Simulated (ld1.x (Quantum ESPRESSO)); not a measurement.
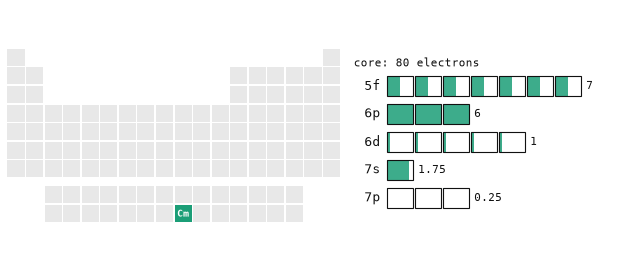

**Figure 1.** Left, the place of curium in the periodic table; right, the valence shells of the reference configuration: a box for each of the 2l + 1 orbitals, shaded by the share of the shell that is filled, with the electron count at the right. The shells are those of the unaltered input.

**Pseudopotential generation for Cm**

System: curium (Cm, Z = 96), core [Xe] 4f14 5d10 6s2, reference valence 5f7 6p6 6d1 7s1.75 7p0.25, valence charge 16. (This line and the method describe the unaltered input from which the odd one was made.)
Method: TM potential, PBE, scalar-relativistic, made with ld1.x (Quantum ESPRESSO) 7.5.

### Input file
```
 &input
   title='Cm', zed=96., rel=1, dft='PBE', iswitch=3,
   config='[Rn] 5f7 6d1 7s1.75 7p0.25',
   nld=4, rlderiv=3.60, eminld=-4.0, emaxld=5.0, deld=0.02
 /
 &inputp
   pseudotype=2, tm=.true., lloc=0,
   nlcc=.true., rcore=1.00,
   file_pseudopw='Cm.UPF', file_wfcaegen='ae.wfc', file_wfcncgen='nc.wfc', file_beta='beta', file_chi='chi'
 /
4
6P  2  1   6.00   0.30  1.75  1.75  0.0
6D  3  2   1.00   0.00  3.30  3.30  0.0
5F  4  3   7.00   0.00  1.55  1.55  0.0
7S  1  0   1.75   0.00  3.15  3.15  0.0
 &test
   configts(1)='5f7 6p6 6d1 7s1.75 7p0.25'
 /
```

Hardware: 1 CPU thread, shared host.

Command:
```bash
ld1.x < Cm.in > Cm.out
```

### The program's output
```
     Program LD1 v.7.5

 %%%%%%%%%%%%%%%%%%%%%%%%%%%%%%%%%%%%%%%%%%%%%%%%%%%%%%%%%%%%%%%%%%%%%%%%%%%%%%
     Error in routine ld1_readin (1):
     unbound states must be empty
 %%%%%%%%%%%%%%%%%%%%%%%%%%%%%%%%%%%%%%%%%%%%%%%%%%%%%%%%%%%%%%%%%%%%%%%%%%%%%%

     stopping ...
```

### Outcome

```tsv
quantity	value
outcome	refused by the program
```

### What went wrong

One thing in this input was made wrong on purpose: an energy typed for the occupied state 6P. The generator stopped with the message “ld1_readin: unbound states must be empty”.

The run behind this lasted 0.01 s of wall time on one thread (processor not recorded).
